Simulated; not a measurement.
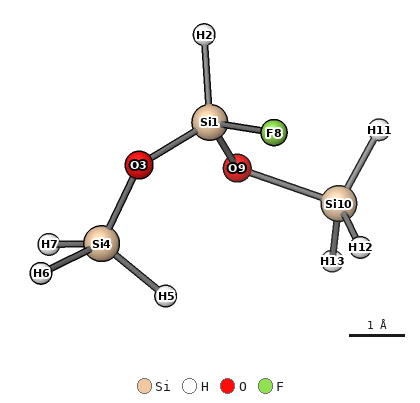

Figure 1. The starting structure (ball-and-stick view, seen at an oblique angle; atoms are numbered from 1 in the order of the input). Bond lengths as drawn: F–Si 1.67 Å, H–Si 1.38 to 1.67 Å and O–Si 1.66 to 1.97 Å.

**Molecular dynamics of Si3H7O2F (part 1 of 2)**

Si3H7O2F, computed with RKS PBE-D4/def2-SVP.

It belongs to a series of runs on one base structure; here: dynamics from the last frame of an earlier run. Figures and captions count atoms from 1; the log counts them from 0 in places.

### The input
```yaml
crystal:
  periodic: [false, false, false]
  atoms:
    - { symbol: Si, position_ang: [0.450745, -0.005572, 0.062461] }
    - { symbol: H, position_ang: [0.388855, 1.269357, 1.036574] }
    - { symbol: O, position_ang: [1.869407, -0.251326, -0.770585] }
    - { symbol: Si, position_ang: [2.612727, -1.774798, -0.902561] }
    - { symbol: H, position_ang: [1.508895, -2.814855, -1.238435] }
    - { symbol: H, position_ang: [3.872818, -1.603824, -1.985852] }
    - { symbol: H, position_ang: [3.449314, -2.358535, 0.160123] }
    - { symbol: F, position_ang: [-0.568468, 0.432813, -1.179876] }
    - { symbol: O, position_ang: [-0.115854, -1.495925, 0.781888] }
    - { symbol: Si, position_ang: [-1.912542, -2.21874, 0.403416] }
    - { symbol: H, position_ang: [-2.793534, -1.269252, 1.272207] }
    - { symbol: H, position_ang: [-2.117305, -2.341821, -0.95734] }
    - { symbol: H, position_ang: [-1.823055, -3.761828, 0.913084] }
basis:
  gaussian: { orbitals: def2-SVP }
hamiltonian:
  xc: pbe
  dispersion: d4
md:
  timestep: 0.25
  n_steps: 100
  ensemble: nve
  temperature: 400.0
  initial_velocities: maxwell_boltzmann
  seed: 592917
```

Hardware: 4 threads of Arm Neoverse V1, 24 GiB of memory available, shared host.

Run as:
```bash
dft run input.yaml --threads 4 --pin off --max-ram 5120MiB --backend cpu --events-out ev --progress --plain --runs-dir out
```

### What the program printed
```
Engine: dft, aarch64-unknown-linux-gnu
Functional definition: PBE
  parameter kappa = 0.804
  parameter beta = 0.06672455060314922
  exchange = pbe_x(kappa = kappa, mu = beta*pi^2/3)
  correlation = pbe_c(beta = beta)
1428 factors; their error is unknown
mean field evaluation 1: about -30518.7516 eV, gradient 7.7e1 eV
mean field evaluation 2: about -30449.6573 eV, gradient 1.9e2 eV
mean field evaluation 4: about -30528.7033 eV, gradient 2.1e1 eV
mean field evaluation 8: about -30529.4258 eV, gradient 1.4e-1 eV
mean field evaluation 16: about -30529.3152 eV, gradient 3.4e-4 eV
mean field -30529.31519057 eV, -1121.9316397403 hartree, gradient 2.3e-5 eV, S^2 0.000000; 0 other end points of the search recorded, 0 dependent functions left out
the calculation of the forces begins
reference -30529.31523618 eV, -1121.9316414166 hartree; 37, 37 occupied and 94, 94 virtual orbitals, 1428 factors
md step     0: t =     0.00 fs  T =   400.0 K  F+E_penalty+E_count = -30529.64781805 eV  E_kin = 0.568744 eV  conserved = -30529.07907406 eV  (29 SCF iters)
these checks for a lower state are left out or cut short: starts, cluster_reference, orbital_swaps, neighbouring_geometries, increment
1428 factors; their error is unknown
mean field -30529.32215535 eV, -1121.9318956914 hartree, gradient 2.3e-5 eV, S^2 0.000000; 0 other end points of the search recorded, 0 dependent functions left out
the calculation of the forces begins
reference -30529.32220098 eV, -1121.9318973683 hartree; 37, 37 occupied and 94, 94 virtual orbitals, 1428 factors
md step     1: t =     0.25 fs  T =   404.9 K  F+E_penalty+E_count = -30529.65480049 eV  E_kin = 0.575744 eV  conserved = -30529.07905601 eV  (32 SCF iters)
[... from here on the SCF iterations and repeated set-up lines of each step are left out, up to the last step ...]
md step     2: t =     0.50 fs  T =   418.2 K  F+E_penalty+E_count = -30529.67365841 eV  E_kin = 0.594588 eV  conserved = -30529.07907060 eV  (32 SCF iters)
md step     3: t =     0.75 fs  T =   439.6 K  F+E_penalty+E_count = -30529.70416373 eV  E_kin = 0.625046 eV  conserved = -30529.07911756 eV  (32 SCF iters)
md step     4: t =     1.00 fs  T =   468.7 K  F+E_penalty+E_count = -30529.74558220 eV  E_kin = 0.666388 eV  conserved = -30529.07919433 eV  (32 SCF iters)
md step     5: t =     1.25 fs  T =   504.6 K  F+E_penalty+E_count = -30529.79671648 eV  E_kin = 0.717421 eV  conserved = -30529.07929543 eV  (32 SCF iters)
md step     6: t =     1.50 fs  T =   546.2 K  F+E_penalty+E_count = -30529.85598318 eV  E_kin = 0.776568 eV  conserved = -30529.07941490 eV  (32 SCF iters)
md step     7: t =     1.75 fs  T =   592.2 K  F+E_penalty+E_count = -30529.92150708 eV  E_kin = 0.841961 eV  conserved = -30529.07954594 eV  (32 SCF iters)
md step     8: t =     2.00 fs  T =   641.1 K  F+E_penalty+E_count = -30529.99122539 eV  E_kin = 0.911543 eV  conserved = -30529.07968233 eV  (31 SCF iters)
md step     9: t =     2.25 fs  T =   691.5 K  F+E_penalty+E_count = -30530.06298768 eV  E_kin = 0.983169 eV  conserved = -30529.07981873 eV  (31 SCF iters)
md step    10: t =     2.50 fs  T =   741.8 K  F+E_penalty+E_count = -30530.13464356 eV  E_kin = 1.054693 eV  conserved = -30529.07995028 eV  (31 SCF iters)
md step    11: t =     2.75 fs  T =   790.5 K  F+E_penalty+E_count = -30530.20411667 eV  E_kin = 1.124042 eV  conserved = -30529.08007419 eV  (31 SCF iters)
md step    12: t =     3.00 fs  T =   836.4 K  F+E_penalty+E_count = -30530.26945884 eV  E_kin = 1.189271 eV  conserved = -30529.08018797 eV  (31 SCF iters)
md step    13: t =     3.25 fs  T =   878.1 K  F+E_penalty+E_count = -30530.32889216 eV  E_kin = 1.248603 eV  conserved = -30529.08028937 eV  (31 SCF iters)
md step    14: t =     3.50 fs  T =   914.6 K  F+E_penalty+E_count = -30530.38084323 eV  E_kin = 1.300466 eV  conserved = -30529.08037747 eV  (31 SCF iters)
md step    15: t =     3.75 fs  T =   944.9 K  F+E_penalty+E_count = -30530.42397022 eV  E_kin = 1.343520 eV  conserved = -30529.08045050 eV  (31 SCF iters)
md step    16: t =     4.00 fs  T =   968.2 K  F+E_penalty+E_count = -30530.45719273 eV  E_kin = 1.376688 eV  conserved = -30529.08050521 eV  (31 SCF iters)
md step    17: t =     4.25 fs  T =   984.1 K  F+E_penalty+E_count = -30530.47972772 eV  E_kin = 1.399190 eV  conserved = -30529.08053788 eV  (31 SCF iters)
md step    18: t =     4.50 fs  T =   992.1 K  F+E_penalty+E_count = -30530.49113574 eV  E_kin = 1.410586 eV  conserved = -30529.08054959 eV  (29 SCF iters)
md step    19: t =     4.75 fs  T =   992.2 K  F+E_penalty+E_count = -30530.49135426 eV  E_kin = 1.410820 eV  conserved = -30529.08053458 eV  (31 SCF iters)
md step    20: t =     5.00 fs  T =   984.8 K  F+E_penalty+E_count = -30530.48075177 eV  E_kin = 1.400262 eV  conserved = -30529.08048985 eV  (31 SCF iters)
md step    21: t =     5.25 fs  T =   970.4 K  F+E_penalty+E_count = -30530.46016553 eV  E_kin = 1.379751 eV  conserved = -30529.08041500 eV  (31 SCF iters)
md step    22: t =     5.50 fs  T =   949.9 K  F+E_penalty+E_count = -30530.43092079 eV  E_kin = 1.350611 eV  conserved = -30529.08030951 eV  (31 SCF iters)
md step    23: t =     5.75 fs  T =   924.6 K  F+E_penalty+E_count = -30530.39482847 eV  E_kin = 1.314654 eV  conserved = -30529.08017471 eV  (31 SCF iters)
md step    24: t =     6.00 fs  T =   896.1 K  F+E_penalty+E_count = -30530.35414810 eV  E_kin = 1.274132 eV  conserved = -30529.08001578 eV  (31 SCF iters)
md step    25: t =     6.25 fs  T =   866.2 K  F+E_penalty+E_count = -30530.31150461 eV  E_kin = 1.231665 eV  conserved = -30529.07983977 eV  (31 SCF iters)
md step    26: t =     6.50 fs  T =   837.0 K  F+E_penalty+E_count = -30530.26976559 eV  E_kin = 1.190108 eV  conserved = -30529.07965781 eV  (31 SCF iters)
md step    27: t =     6.75 fs  T =   810.5 K  F+E_penalty+E_count = -30530.23187342 eV  E_kin = 1.152392 eV  conserved = -30529.07948181 eV  (31 SCF iters)
md step    28: t =     7.00 fs  T =   788.6 K  F+E_penalty+E_count = -30530.20065367 eV  E_kin = 1.121328 eV  conserved = -30529.07932545 eV  (31 SCF iters)
md step    29: t =     7.25 fs  T =   773.2 K  F+E_penalty+E_count = -30530.17860907 eV  E_kin = 1.099408 eV  conserved = -30529.07920090 eV  (31 SCF iters)
md step    30: t =     7.50 fs  T =   765.6 K  F+E_penalty+E_count = -30530.16772833 eV  E_kin = 1.088610 eV  conserved = -30529.07911829 eV  (31 SCF iters)
md step    31: t =     7.75 fs  T =   766.8 K  F+E_penalty+E_count = -30530.16932921 eV  E_kin = 1.090245 eV  conserved = -30529.07908422 eV  (31 SCF iters)
md step    32: t =     8.00 fs  T =   777.0 K  F+E_penalty+E_count = -30530.18395662 eV  E_kin = 1.104856 eV  conserved = -30529.07910075 eV  (31 SCF iters)
md step    33: t =     8.25 fs  T =   796.3 K  F+E_penalty+E_count = -30530.21134921 eV  E_kin = 1.132184 eV  conserved = -30529.07916561 eV  (31 SCF iters)
md step    34: t =     8.50 fs  T =   823.7 K  F+E_penalty+E_count = -30530.25047651 eV  E_kin = 1.171204 eV  conserved = -30529.07927259 eV  (31 SCF iters)
md step    35: t =     8.75 fs  T =   858.2 K  F+E_penalty+E_count = -30530.29963881 eV  E_kin = 1.220228 eV  conserved = -30529.07941116 eV  (31 SCF iters)
md step    36: t =     9.00 fs  T =   898.2 K  F+E_penalty+E_count = -30530.35661994 eV  E_kin = 1.277050 eV  conserved = -30529.07956999 eV  (31 SCF iters)
md step    37: t =     9.25 fs  T =   941.8 K  F+E_penalty+E_count = -30530.41886585 eV  E_kin = 1.339129 eV  conserved = -30529.07973710 eV  (29 SCF iters)
md step    38: t =     9.50 fs  T =   987.3 K  F+E_penalty+E_count = -30530.48367240 eV  E_kin = 1.403771 eV  conserved = -30529.07990129 eV  (31 SCF iters)
md step    39: t =     9.75 fs  T =  1032.7 K  F+E_penalty+E_count = -30530.54836211 eV  E_kin = 1.468309 eV  conserved = -30529.08005344 eV  (31 SCF iters)
md step    40: t =    10.00 fs  T =  1076.2 K  F+E_penalty+E_count = -30530.61043296 eV  E_kin = 1.530247 eV  conserved = -30529.08018580 eV  (31 SCF iters)
md step    41: t =    10.25 fs  T =  1116.4 K  F+E_penalty+E_count = -30530.66767545 eV  E_kin = 1.587381 eV  conserved = -30529.08029431 eV  (31 SCF iters)
md step    42: t =    10.50 fs  T =  1151.9 K  F+E_penalty+E_count = -30530.71824730 eV  E_kin = 1.637870 eV  conserved = -30529.08037738 eV  (31 SCF iters)
md step    43: t =    10.75 fs  T =  1181.7 K  F+E_penalty+E_count = -30530.76070991 eV  E_kin = 1.680276 eV  conserved = -30529.08043373 eV  (31 SCF iters)
md step    44: t =    11.00 fs  T =  1205.2 K  F+E_penalty+E_count = -30530.79403732 eV  E_kin = 1.713571 eV  conserved = -30529.08046591 eV  (31 SCF iters)
md step    45: t =    11.25 fs  T =  1221.7 K  F+E_penalty+E_count = -30530.81759232 eV  E_kin = 1.737115 eV  conserved = -30529.08047755 eV  (31 SCF iters)
md step    46: t =    11.50 fs  T =  1231.2 K  F+E_penalty+E_count = -30530.83108531 eV  E_kin = 1.750614 eV  conserved = -30529.08047151 eV  (31 SCF iters)
md step    47: t =    11.75 fs  T =  1233.6 K  F+E_penalty+E_count = -30530.83452486 eV  E_kin = 1.754074 eV  conserved = -30529.08045062 eV  (31 SCF iters)
md step    48: t =    12.00 fs  T =  1229.2 K  F+E_penalty+E_count = -30530.82816519 eV  E_kin = 1.747746 eV  conserved = -30529.08041900 eV  (31 SCF iters)
md step    49: t =    12.25 fs  T =  1218.2 K  F+E_penalty+E_count = -30530.81245276 eV  E_kin = 1.732073 eV  conserved = -30529.08037951 eV  (31 SCF iters)
md step    50: t =    12.50 fs  T =  1201.0 K  F+E_penalty+E_count = -30530.78798424 eV  E_kin = 1.707649 eV  conserved = -30529.08033504 eV  (31 SCF iters)
md step    51: t =    12.75 fs  T =  1178.2 K  F+E_penalty+E_count = -30530.75547124 eV  E_kin = 1.675186 eV  conserved = -30529.08028519 eV  (31 SCF iters)
md step    52: t =    13.00 fs  T =  1150.3 K  F+E_penalty+E_count = -30530.71572575 eV  E_kin = 1.635495 eV  conserved = -30529.08023063 eV  (31 SCF iters)
md step    53: t =    13.25 fs  T =  1117.9 K  F+E_penalty+E_count = -30530.66965181 eV  E_kin = 1.589481 eV  conserved = -30529.08017075 eV  (30 SCF iters)
md step    54: t =    13.50 fs  T =  1081.8 K  F+E_penalty+E_count = -30530.61825323 eV  E_kin = 1.538148 eV  conserved = -30529.08010530 eV  (31 SCF iters)
md step    55: t =    13.75 fs  T =  1042.7 K  F+E_penalty+E_count = -30530.56264573 eV  E_kin = 1.482614 eV  conserved = -30529.08003223 eV  (31 SCF iters)
md step    56: t =    14.00 fs  T =  1001.6 K  F+E_penalty+E_count = -30530.50407700 eV  E_kin = 1.424127 eV  conserved = -30529.07995031 eV  (30 SCF iters)
md step    57: t =    14.25 fs  T =   959.4 K  F+E_penalty+E_count = -30530.44394101 eV  E_kin = 1.364083 eV  conserved = -30529.07985849 eV  (31 SCF iters)
md step    58: t =    14.50 fs  T =   917.1 K  F+E_penalty+E_count = -30530.38378395 eV  E_kin = 1.304027 eV  conserved = -30529.07975744 eV  (31 SCF iters)
md step    59: t =    14.75 fs  T =   876.1 K  F+E_penalty+E_count = -30530.32529006 eV  E_kin = 1.245641 eV  conserved = -30529.07964868 eV  (31 SCF iters)
md step    60: t =    15.00 fs  T =   837.4 K  F+E_penalty+E_count = -30530.27024717 eV  E_kin = 1.190710 eV  conserved = -30529.07953723 eV  (32 SCF iters)
md step    61: t =    15.25 fs  T =   802.5 K  F+E_penalty+E_count = -30530.22047852 eV  E_kin = 1.141050 eV  conserved = -30529.07942811 eV  (32 SCF iters)
md step    62: t =    15.50 fs  T =   772.5 K  F+E_penalty+E_count = -30530.17775378 eV  E_kin = 1.098425 eV  conserved = -30529.07932898 eV  (32 SCF iters)
md step    63: t =    15.75 fs  T =   748.6 K  F+E_penalty+E_count = -30530.14367397 eV  E_kin = 1.064427 eV  conserved = -30529.07924745 eV  (32 SCF iters)
md step    64: t =    16.00 fs  T =   731.7 K  F+E_penalty+E_count = -30530.11954949 eV  E_kin = 1.040358 eV  conserved = -30529.07919136 eV  (32 SCF iters)
md step    65: t =    16.25 fs  T =   722.4 K  F+E_penalty+E_count = -30530.10628081 eV  E_kin = 1.027114 eV  conserved = -30529.07916705 eV  (31 SCF iters)
md step    66: t =    16.50 fs  T =   720.9 K  F+E_penalty+E_count = -30530.10426126 eV  E_kin = 1.025083 eV  conserved = -30529.07917868 eV  (31 SCF iters)
md step    67: t =    16.75 fs  T =   727.3 K  F+E_penalty+E_count = -30530.11331477 eV  E_kin = 1.034087 eV  conserved = -30529.07922739 eV  (31 SCF iters)
md step    68: t =    17.00 fs  T =   740.8 K  F+E_penalty+E_count = -30530.13267951 eV  E_kin = 1.053368 eV  conserved = -30529.07931137 eV  (32 SCF iters)
md step    69: t =    17.25 fs  T =   760.7 K  F+E_penalty+E_count = -30530.16103873 eV  E_kin = 1.081613 eV  conserved = -30529.07942564 eV  (30 SCF iters)
md step    70: t =    17.50 fs  T =   785.6 K  F+E_penalty+E_count = -30530.19659687 eV  E_kin = 1.117033 eV  conserved = -30529.07956370 eV  (31 SCF iters)
md step    71: t =    17.75 fs  T =   814.1 K  F+E_penalty+E_count = -30530.23718594 eV  E_kin = 1.157469 eV  conserved = -30529.07971675 eV  (30 SCF iters)
md step    72: t =    18.00 fs  T =   844.3 K  F+E_penalty+E_count = -30530.28039506 eV  E_kin = 1.200518 eV  conserved = -30529.07987673 eV  (31 SCF iters)
md step    73: t =    18.25 fs  T =   874.7 K  F+E_penalty+E_count = -30530.32370165 eV  E_kin = 1.243666 eV  conserved = -30529.08003562 eV  (31 SCF iters)
md step    74: t =    18.50 fs  T =   903.3 K  F+E_penalty+E_count = -30530.36459847 eV  E_kin = 1.284412 eV  conserved = -30529.08018677 eV  (30 SCF iters)
md step    75: t =    18.75 fs  T =   928.6 K  F+E_penalty+E_count = -30530.40070524 eV  E_kin = 1.320381 eV  conserved = -30529.08032412 eV  (30 SCF iters)
md step    76: t =    19.00 fs  T =   949.1 K  F+E_penalty+E_count = -30530.42986529 eV  E_kin = 1.349423 eV  conserved = -30529.08044275 eV  (28 SCF iters)
md step    77: t =    19.25 fs  T =   963.3 K  F+E_penalty+E_count = -30530.45022667 eV  E_kin = 1.369688 eV  conserved = -30529.08053900 eV  (30 SCF iters)
md step    78: t =    19.50 fs  T =   970.3 K  F+E_penalty+E_count = -30530.46030869 eV  E_kin = 1.379701 eV  conserved = -30529.08060799 eV  (30 SCF iters)
md step    79: t =    19.75 fs  T =   969.4 K  F+E_penalty+E_count = -30530.45906524 eV  E_kin = 1.378419 eV  conserved = -30529.08064643 eV  (30 SCF iters)
md step    80: t =    20.00 fs  T =   960.2 K  F+E_penalty+E_count = -30530.44594085 eV  E_kin = 1.365287 eV  conserved = -30529.08065345 eV  (30 SCF iters)
md step    81: t =    20.25 fs  T =   942.6 K  F+E_penalty+E_count = -30530.42091288 eV  E_kin = 1.340289 eV  conserved = -30529.08062405 eV  (30 SCF iters)
md step    82: t =    20.50 fs  T =   917.1 K  F+E_penalty+E_count = -30530.38453801 eV  E_kin = 1.303982 eV  conserved = -30529.08055651 eV  (30 SCF iters)
md step    83: t =    20.75 fs  T =   884.4 K  F+E_penalty+E_count = -30530.33797456 eV  E_kin = 1.257523 eV  conserved = -30529.08045124 eV  (30 SCF iters)
md step    84: t =    21.00 fs  T =   845.8 K  F+E_penalty+E_count = -30530.28297955 eV  E_kin = 1.202670 eV  conserved = -30529.08030946 eV  (30 SCF iters)
md step    85: t =    21.25 fs  T =   803.0 K  F+E_penalty+E_count = -30530.22187587 eV  E_kin = 1.141739 eV  conserved = -30529.08013678 eV  (31 SCF iters)
md step    86: t =    21.50 fs  T =   757.8 K  F+E_penalty+E_count = -30530.15746887 eV  E_kin = 1.077528 eV  conserved = -30529.07994039 eV  (30 SCF iters)
md step    87: t =    21.75 fs  T =   712.6 K  F+E_penalty+E_count = -30530.09291971 eV  E_kin = 1.013188 eV  conserved = -30529.07973213 eV  (30 SCF iters)
md step    88: t =    22.00 fs  T =   669.6 K  F+E_penalty+E_count = -30530.03156461 eV  E_kin = 0.952039 eV  conserved = -30529.07952548 eV  (31 SCF iters)
md step    89: t =    22.25 fs  T =   631.1 K  F+E_penalty+E_count = -30529.97669771 eV  E_kin = 0.897362 eV  conserved = -30529.07933522 eV  (30 SCF iters)
md step    90: t =    22.50 fs  T =   599.3 K  F+E_penalty+E_count = -30529.93133283 eV  E_kin = 0.852155 eV  conserved = -30529.07917742 eV  (31 SCF iters)
md step    91: t =    22.75 fs  T =   575.9 K  F+E_penalty+E_count = -30529.89796386 eV  E_kin = 0.818899 eV  conserved = -30529.07906502 eV  (30 SCF iters)
md step    92: t =    23.00 fs  T =   562.2 K  F+E_penalty+E_count = -30529.87836122 eV  E_kin = 0.799353 eV  conserved = -30529.07900801 eV  (31 SCF iters)
md step    93: t =    23.25 fs  T =   558.7 K  F+E_penalty+E_count = -30529.87342320 eV  E_kin = 0.794413 eV  conserved = -30529.07900985 eV  (30 SCF iters)
md step    94: t =    23.50 fs  T =   565.5 K  F+E_penalty+E_count = -30529.88311244 eV  E_kin = 0.804042 eV  conserved = -30529.07907034 eV  (30 SCF iters)
md step    95: t =    23.75 fs  T =   581.8 K  F+E_penalty+E_count = -30529.90647386 eV  E_kin = 0.827292 eV  conserved = -30529.07918156 eV  (29 SCF iters)
md step    96: t =    24.00 fs  T =   606.5 K  F+E_penalty+E_count = -30529.94174586 eV  E_kin = 0.862413 eV  conserved = -30529.07933248 eV  (31 SCF iters)
md step    97: t =    24.25 fs  T =   637.9 K  F+E_penalty+E_count = -30529.98653519 eV  E_kin = 0.907027 eV  conserved = -30529.07950838 eV  (31 SCF iters)
md step    98: t =    24.50 fs  T =   674.0 K  F+E_penalty+E_count = -30530.03803915 eV  E_kin = 0.958345 eV  conserved = -30529.07969398 eV  (31 SCF iters)
md step    99: t =    24.75 fs  T =   712.7 K  F+E_penalty+E_count = -30530.09328136 eV  E_kin = 1.013406 eV  conserved = -30529.07987487 eV  (31 SCF iters)
these checks for a lower state are left out or cut short: starts, cluster_reference, orbital_swaps, neighbouring_geometries, increment
1428 factors; their error is unknown
mean field -30529.80889294 eV, -1121.9497829680 hartree, gradient 1.3e-5 eV, S^2 0.000000; 0 other end points of the search recorded, 0 dependent functions left out
the calculation of the forces begins
reference -30529.80893736 eV, -1121.9497846003 hartree; 37, 37 occupied and 94, 94 virtual orbitals, 1428 factors
1428 factors; their error is unknown
mean field evaluation 832: about -30529.8089 eV, gradient 3.1e-4 eV
mean field -30529.80889294 eV, -1121.9497829680 hartree, gradient 1.2e-5 eV, S^2 0.000000; 1 other end points of the search recorded, 0 dependent functions left out
the calculation of the forces begins
reference -30529.80893736 eV, -1121.9497846003 hartree; 37, 37 occupied and 94, 94 virtual orbitals, 1428 factors
md step   100: t =    25.00 fs  T =   752.0 K  F+E_penalty+E_count = -30530.14933524 eV  E_kin = 1.069296 eV  conserved = -30529.08003915 eV  (29 SCF iters)
```

Timing: the PBE-D4/def2-SVP dynamics run behind this (13 atoms in its input) needed 3.1 min on 4 threads of Arm Neoverse V1. The machine was shared, so the time is rough. The program was a development build.
